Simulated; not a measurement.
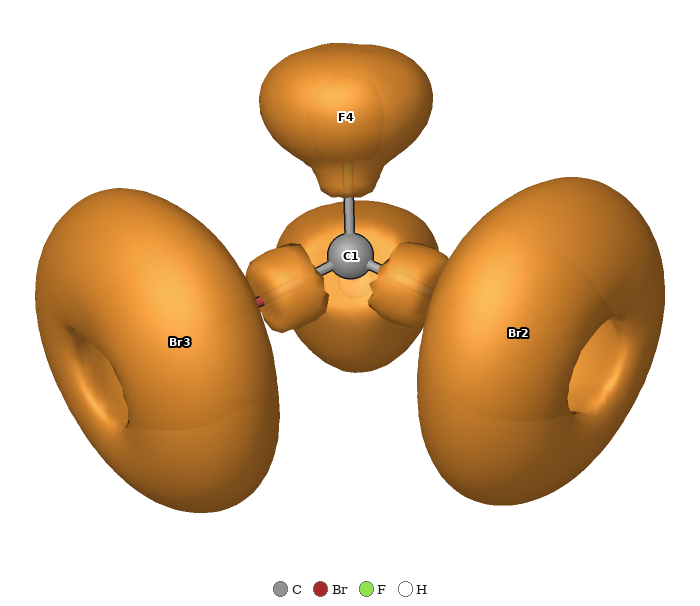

CHBr$_{2}$F (SMILES FC(Br)Br). Isosurface of the electron localisation function at 0.75 (orange), seen at a tilt. Core shells and regions of very low density are left out.

Geometry: r2SCAN-D4/def2-SVP.

Level of theory: isolated molecule in a Gaussian basis; Kohn-Sham density functional theory, functional PBE0.

```xyz
5

C     0.3602   -0.4991    0.3784
Br   -0.5062    0.7053    1.6376
Br    1.9893    0.2659   -0.3616
F     0.6402   -1.6562    0.9822
H    -0.3358   -0.6552   -0.4561
```

Q: What do the ELF domains correspond to?

A: The ELF exceeds this value in two regions between bonded Br–C atoms (shared pairs), one region around a hydrogen nucleus, one region on F in which the atom's valence shell and bonds are merged and two rings or bowls of non-bonding electrons around Br. Along the contacts the grid gives the following. C–F (1.33 Å): the ELF peaks at about 0.80 between the atoms (a shared but strongly polarised pair). C–Br (1.95 Å): the ELF peaks at about 0.90 between the atoms, as expected for localised, covalent bonding.

The run behind this (5 atoms in its input) took 5.7 s (wall time) on 2 threads of Intel Xeon 6975P-C (Granite Rapids). Launch command: `dft run input.yaml --threads 2 --pin off --max-ram 4350MiB --events-out events.jsonl --progress --plain --runs-dir runs`. The host was shared, so the time is rough. The program was a development build.
